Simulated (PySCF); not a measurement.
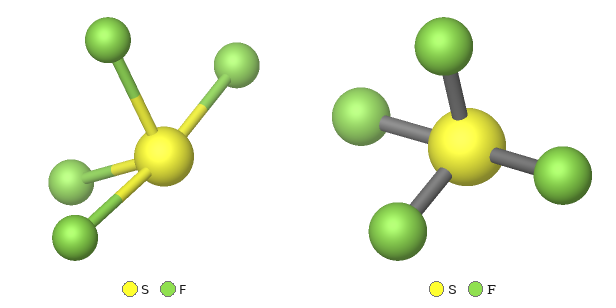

The picture comes from a calculation with PySCF.

Two views of one molecule.

Describe the molecule.

Formula SF₄. This geometry has C2v symmetry. Coordination: 1 S see-saw.

Run time: the PySCF run behind this (5 atoms in its input) took 52 s (wall time) on 4 threads of Arm Neoverse V1. The host was shared with other jobs.
